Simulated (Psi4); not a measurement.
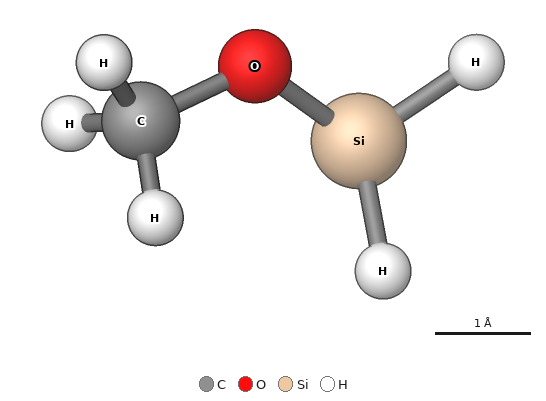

The structure (ball-and-stick view, seen at a tilt).

## Run report: CH5OSi (charge +1), energy and gradient calculation

The run: energy and gradient calculation of CH5OSi, charge +1. Method and program: M06-2X/6-311+G**, RKS (Psi4 1.11).

The geometry is that of the parent species in another charge or spin state. The geometry comes from this level: PBE0-D4/def2-TZVP.

## The program's output
```
Psi4 1.11 release

gradient() will perform analytic gradient computation.

   => Loading Basis Set <=

    Name: 6-311+G**
    Role: ORBITAL
    Keyword: BASIS

         ---------------------------------------------------------
                                   SCF
                              RKS Reference
                        1 Threads,   1525 MiB Core
         ---------------------------------------------------------

  ==> Geometry <==

    Molecular point group: c1
    Full point group: C1

    Geometry (in Angstrom), charge = 1, multiplicity = 1:

       Center              X                  Y                   Z               Mass
    ------------   -----------------  -----------------  -----------------  -----------------
         C           -0.271800000000     1.080800000000     0.340700000000    12.000000000000
         O           -0.195600000000     0.114500000000    -0.681700000000    15.994914619570
         SI          -0.003400000000    -1.496100000000    -0.407900000000    27.976926534650
         H           -0.113000000000     2.063100000000    -0.106900000000     1.007825032230
         H            0.493600000000     0.918800000000     1.108600000000     1.007825032230
         H           -1.256300000000     1.070300000000     0.819300000000     1.007825032230
         H            0.350800000000    -2.094700000000    -1.723600000000     1.007825032230
         H            1.087900000000    -1.713800000000     0.595800000000     1.007825032230

  Running in c1 symmetry.

  Rotational constants: A =      1.10061  B =      0.16560  C =      0.15216 [cm^-1]
  Rotational constants: A =  32995.51901  B =   4964.67331  C =   4561.69737 [MHz]
  Nuclear repulsion =  109.472985545356423

  Charge       = 1
  Multiplicity = 1
  Electrons    = 32
  Nalpha       = 16
  Nbeta        = 16

  ==> Algorithm <==

  SCF Algorithm Type is PK.
  DIIS enabled.
  MOM disabled.
  Fractional occupation disabled.
  Guess Type is SAD.
  Energy threshold   = 1.00e-09
  Density threshold  = 1.00e-08
  Integral threshold = 1.00e-12

  ==> Primary Basis <==

  Basis Set: 6-311+G**
    Blend: 6-311+G**
    Number of shells: 54
    Number of basis functions: 104
    Number of Cartesian functions: 107
    Spherical Harmonics?: true
    Max angular momentum: 2

  ==> DFT Potential <==

   => LibXC <=

    Version 7.1.2

   => Composite Functional: M06-2X <=

    Deriv               =              1
    GGA                 =           TRUE
    Meta                =           TRUE

    Exchange Hybrid     =           TRUE
    MP2 Hybrid          =          FALSE

   => Exchange Functionals <=

    1.0000   XC_HYB_MGGA_X_M06_2X

   => Exact (HF) Exchange <=

    0.5400               HF

   => Correlation Functionals <=

    1.0000   XC_MGGA_C_M06_2X

   => LibXC Density Thresholds  <==

    XC_MGGA_C_M06_2X:  1.00E-12
    XC_HYB_MGGA_X_M06_2X:  1.00E-15

   => Molecular Quadrature <=

    Radial Scheme          =       TREUTLER
    Pruning Scheme         =           NONE
    Nuclear Scheme         =       TREUTLER

    Blocking Scheme        =         OCTREE
    BS radius alpha        =              1
    Pruning alpha          =              1
    Radial Points          =             99
    Spherical Points       =            590
    Total Points           =         447767
    Total Blocks           =           3169
    Max Points             =            256
    Max Functions          =            103
    Weights Tolerance      =       1.00E-15

  ==> Integral Setup <==

  Using in-core PK algorithm.
   Calculation information:
      Number of atoms:                   8
      Number of AO shells:              54
      Number of primitives:             93
      Number of atomic orbitals:       107
      Number of basis functions:       104

      Integral cutoff                 1.00e-12
      Number of threads:                 1

  Performing in-core PK
  Using 29817060 doubles for integral storage.
  We computed 1004100 shell quartets total.
  Whereas there are 1103355 unique shell quartets.

  ==> DiskJK: Disk-Based J/K Matrices <==

    J tasked:                  Yes
    K tasked:                  Yes
    wK tasked:                  No
    Memory [MiB]:              892
    Schwarz Cutoff:          1E-12

  Cached 9.1% of DFT collocation blocks in 0.241 [GiB].

  Minimum eigenvalue in the overlap matrix is 1.7223230760E-03.
  Reciprocal condition number of the overlap matrix is 2.1122353520E-04.
    Using symmetric orthogonalization.

  ==> Pre-Iterations <==

  SCF Guess: Superposition of Atomic Densities via on-the-fly atomic UHF (no occupation information).

   -------------------------
    Irrep   Nso     Nmo
   -------------------------
     A        104     104
   -------------------------
    Total     104     104
   -------------------------

  ==> Iterations <==

                        Total Energy        Delta E     RMS |[F,P]|

   @RKS iter SAD:  -405.16345144580424   -4.05163e+02   0.00000e+00
   @RKS iter   1:  -405.30228802314514   -1.38837e-01   5.68318e-03 ADIIS/DIIS
   @RKS iter   2:  -405.03355182654650    2.68736e-01   9.45146e-03 ADIIS/DIIS
   @RKS iter   3:  -405.45032458789660   -4.16773e-01   1.51066e-03 ADIIS/DIIS
   @RKS iter   4:  -405.45865010164778   -8.32551e-03   4.10073e-04 ADIIS/DIIS
   @RKS iter   5:  -405.45943241170323   -7.82310e-04   8.12700e-05 DIIS
   @RKS iter   6:  -405.45946309006365   -3.06784e-05   1.85578e-05 DIIS
   @RKS iter   7:  -405.45946515239586   -2.06233e-06   1.93889e-06 DIIS
   @RKS iter   8:  -405.45946522766724   -7.52714e-08   5.35013e-07 DIIS
   @RKS iter   9:  -405.45946523603197   -8.36474e-09   1.93632e-07 DIIS
   @RKS iter  10:  -405.45946523756669   -1.53472e-09   6.36010e-08 DIIS
   @RKS iter  11:  -405.45946523773699   -1.70303e-10   1.42415e-08 DIIS
   @RKS iter  12:  -405.45946523774199   -5.00222e-12   4.47951e-09 DIIS
  Energy and wave function converged.

  ==> Post-Iterations <==

   Electrons on quadrature grid:
      Ntotal   =   32.0000001478 ; deviation = 1.478e-07

    Orbital Energies [Eh]
    ---------------------

    Doubly Occupied:

       1A    -67.326853     2A    -19.895646     3A    -10.779057
       4A     -5.871255     5A     -4.185143     6A     -4.180577
       7A     -4.178903     8A     -1.391402     9A     -0.997433
      10A     -0.853292    11A     -0.754587    12A     -0.748606
      13A     -0.740025    14A     -0.651627    15A     -0.608068
      16A     -0.599192

    Virtual:

      17A     -0.346152    18A     -0.188001    19A     -0.141246
      20A     -0.130922    21A     -0.103241    22A     -0.101832
      23A     -0.095549    24A     -0.083200    25A     -0.058322
      26A     -0.057944    27A     -0.043542    28A     -0.034498
      29A      0.015464    30A      0.021372    31A      0.048276
      32A      0.069063    33A      0.070849    34A      0.094444
      35A      0.105011    36A      0.112624    37A      0.116443
      38A      0.154748    39A      0.178673    40A      0.207738
      41A      0.240587    42A      0.278758    43A      0.281264
      44A      0.323961    45A      0.389165    46A      0.401879
      47A      0.442117    48A      0.469708    49A      0.475205
      50A      0.508467    51A      0.571212    52A      0.643947
      53A      0.728821    54A      0.753034    55A      0.846700
      56A      0.851197    57A      0.955987    58A      0.960697
      59A      0.970950    60A      1.008585    61A      1.062224
      62A      1.146292    63A      1.180738    64A      1.262786
      65A      1.317316    66A      1.324918    67A      1.376512
      68A      1.399354    69A      1.411904    70A      1.434957
      71A      1.525965    72A      1.535184    73A      1.596030
      74A      1.704267    75A      1.867242    76A      1.872810
      77A      1.958771    78A      2.001874    79A      2.265793
      80A      2.321302    81A      2.330814    82A      2.347806
      83A      2.388284    84A      2.402437    85A      2.432014
      86A      2.646867    87A      2.721401    88A      2.819518
      89A      2.866345    90A      2.974809    91A      3.155088
      92A      3.636392    93A      3.659832    94A      3.855262
      95A      4.867252    96A      4.915915    97A      5.364753
      98A      5.461885    99A     11.187533   100A     11.285382
     101A     11.353944   102A     23.786540   103A     49.723793
     104A    141.032606

    Final Occupation by Irrep:
              A
    DOCC [    16 ]
    NA   [    16 ]
    NB   [    16 ]

  @RKS Final Energy:  -405.45946523774199

   => Energetics <=

    Nuclear Repulsion Energy =            109.4729855453564227
    One-Electron Energy =                -768.1336498700821949
    Two-Electron Energy =                 270.6037436320614233
    DFT Exchange-Correlation Energy =     -17.4025445450776708
    Empirical Dispersion Energy =           0.0000000000000000
    VV10 Nonlocal Energy =                  0.0000000000000000
    Total Energy =                       -405.4594652377419948

Computation Completed

Properties will be evaluated at   0.000000,   0.000000,   0.000000 [a0]

Properties computed using the SCF density matrix

 Multipole Moments:

 ------------------------------------------------------------------------------------
     Multipole            Electronic (a.u.)      Nuclear  (a.u.)        Total (a.u.)
 ------------------------------------------------------------------------------------

 L = 1.  Multiply by 2.5417464519 to convert [e a0] to [Debye]
 Dipole X            :          4.7830912           -5.0648440           -0.2817528
 Dipole Y            :         22.9803750          -25.1350582           -2.1546832
 Dipole Z            :         15.9801303          -15.9243441            0.0557862
 Magnitude           :                                                    2.1737425

 ------------------------------------------------------------------------------------

	total time  =         72 seconds =       1.20 minutes

         ------------------------------------------------------------
                                   SCF GRAD
         ------------------------------------------------------------

  ==> Geometry <==

    Molecular point group: c1
    Full point group: C1

    Geometry (in Angstrom), charge = 1, multiplicity = 1:

       Center              X                  Y                   Z               Mass
    ------------   -----------------  -----------------  -----------------  -----------------
         C           -0.271800000000     1.080800000000     0.340700000000    12.000000000000
         O           -0.195600000000     0.114500000000    -0.681700000000    15.994914619570
         SI          -0.003400000000    -1.496100000000    -0.407900000000    27.976926534650
         H           -0.113000000000     2.063100000000    -0.106900000000     1.007825032230
         H            0.493600000000     0.918800000000     1.108600000000     1.007825032230
         H           -1.256300000000     1.070300000000     0.819300000000     1.007825032230
         H            0.350800000000    -2.094700000000    -1.723600000000     1.007825032230
         H            1.087900000000    -1.713800000000     0.595800000000     1.007825032230

  Nuclear repulsion =  109.472985545356423

  ==> Basis Set <==

  Basis Set: 6-311+G**
    Blend: 6-311+G**
    Number of shells: 54
    Number of basis functions: 104
    Number of Cartesian functions: 107
    Spherical Harmonics?: true
    Max angular momentum: 2

  ==> DirectJKGrad: Integral-Direct SCF Gradients <==

    Gradient:                    1
    J tasked:                  Yes
    K tasked:                  Yes
    wK tasked:                  No
    Integrals threads:           1
    Schwarz Cutoff:          1E-12

  ==> DFT Potential <==

   => LibXC <=

    Version 7.1.2

   => Composite Functional: M06-2X <=

    Deriv               =              1
    GGA                 =           TRUE
    Meta                =           TRUE

    Exchange Hybrid     =           TRUE
    MP2 Hybrid          =          FALSE

   => Exchange Functionals <=

    1.0000   XC_HYB_MGGA_X_M06_2X

   => Exact (HF) Exchange <=

    0.5400               HF

   => Correlation Functionals <=

    1.0000   XC_MGGA_C_M06_2X

   => LibXC Density Thresholds  <==

    XC_MGGA_C_M06_2X:  1.00E-12
    XC_HYB_MGGA_X_M06_2X:  1.00E-15

   => Molecular Quadrature <=

    Radial Scheme          =       TREUTLER
    Pruning Scheme         =           NONE
    Nuclear Scheme         =       TREUTLER

    Blocking Scheme        =         OCTREE
    BS radius alpha        =              1
    Pruning alpha          =              1
    Radial Points          =             99
    Spherical Points       =            590
    Total Points           =         447767
    Total Blocks           =           3169
    Max Points             =            256
    Max Functions          =            103
    Weights Tolerance      =       1.00E-15

  -Total Gradient:
     Atom            X                  Y                   Z
    ------   -----------------  -----------------  -----------------
       1       -0.001103710729    -0.026421366491    -0.021531612614
       2        0.015090850699     0.056797250762    -0.006092035077
       3       -0.057259992391    -0.048174498917     0.034753703144
       4        0.000795444584     0.003106619567     0.001643829008
       5        0.000577468181     0.001515585144     0.002771851595
       6       -0.000963100978    -0.000156864319     0.004359827366
       7        0.021072131789     0.007394907750    -0.005186153909
       8        0.021785918073     0.005908333494    -0.010754164806

	total time  =         16 seconds =       0.27 minutes

    Psi4 run time: 0:01:27.52
```

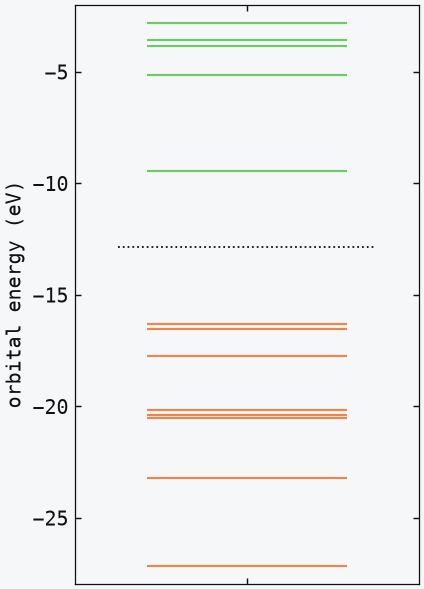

Orbital energies near the frontier; the dotted line parts filled from empty levels, and levels within 0.02 eV of each other stand side by side. Highest filled −16.30 eV, lowest empty −9.42 eV, 6.88 eV apart.

The run was set up as follows.

## The input (job.in)
```
memory 1.6 GB

molecule geom {
  1 1
  C     -0.271800     1.080800     0.340700
  O     -0.195600     0.114500    -0.681700
  Si    -0.003400    -1.496100    -0.407900
  H     -0.113000     2.063100    -0.106900
  H      0.493600     0.918800     1.108600
  H     -1.256300     1.070300     0.819300
  H      0.350800    -2.094700    -1.723600
  H      1.087900    -1.713800     0.595800
  units angstrom
  symmetry c1
  no_reorient
  no_com
}

set basis 6-311+G**
set puream true
set e_convergence 1e-09
set d_convergence 1e-08
set scf_type pk
set dft_radial_points 99
set dft_spherical_points 590

result = gradient('m06-2x')
```

Launch command:
```bash
psi4 job.in job.out -n 1
```

## Summary

- outcome: converged
- total energy: −405.459465 hartree
- basis functions: 104
- largest force: 4.243 eV/Å
- HOMO: −16.30 eV
- LUMO: −9.42 eV
- hardware: 1 thread of Intel Xeon @ 2.90GHz (Ice Lake), 16 GiB of memory available, shared host
- wall time: 89 s
- peak memory: 0.71 GiB
